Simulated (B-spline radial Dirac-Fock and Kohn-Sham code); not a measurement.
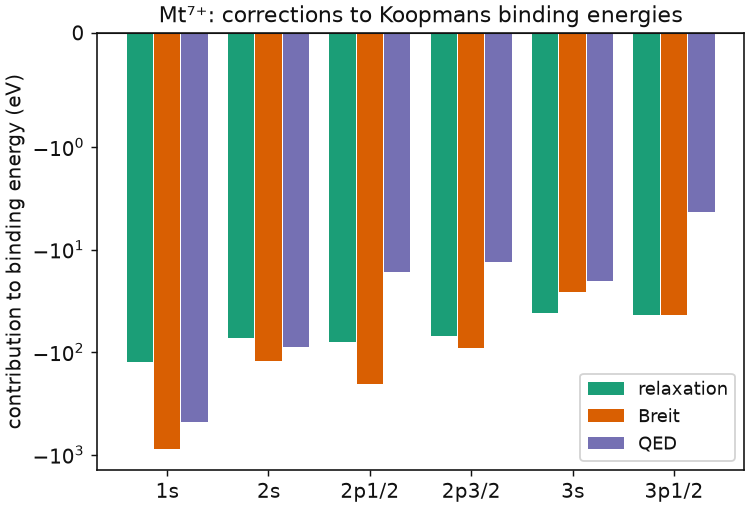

Bars give the relaxation, Breit and QED contributions (eV) to the binding energies of the deepest subshells, counted from the Koopmans value, on an axis that is logarithmic beyond ±1 eV. System: the ion Mt⁷⁺ ([Rn] 5f14 6d2). Level of theory: Dirac–Fock ΔSCF (average of configuration, Fermi nucleus, Breit and QED terms, no correlation); calculated with a B-spline radial atomic code. Open shells are averaged over j.

How does the QED term of 2p1/2 compare with that of 1s?

−16 eV against −477 eV; the QED terms are weighted to the region near the nucleus, where s electrons have the most density.

Which correction is largest for 1s?

Breit, −888 eV.

For which subshell is the relaxation energy largest in size?

1s, −124 eV.
